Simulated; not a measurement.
# Layer-resolved density of states of alpha-Ga₂S₃ ferroelectric layer monolayer

The density of states of alpha-Ga₂S₃ ferroelectric layer monolayer, projected onto the atoms of each layer (LDA, 18 × 18 k-points in the plane). Symbols along the top name the layers, the dashed line is the valence edge. The brightest or darkest 1 % of values share one colour.

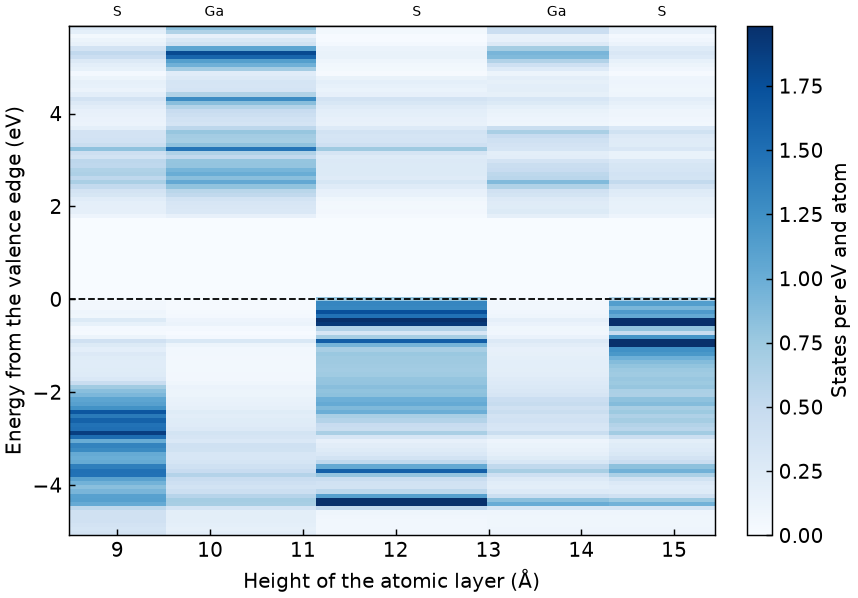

On this mesh of k-points the gap is 1.69 eV, and no layer has states in it. In the top 1 eV of the valence band the S layer at 14.9 Å has the most states per atom (1.72 per eV), in the lowest 1 eV of the conduction band the Ga layer at 10.0 Å (0.48). Whether such a sheet can be made isn't tested here.

Values given without a source come from calculations.

The run (SCF, bands and DOS, LDA, Ga2S3, 5 atoms, k-mesh 18×18×1, cutoff 420 eV) took 19 s on 4 threads of Arm Neoverse V2, shared host.
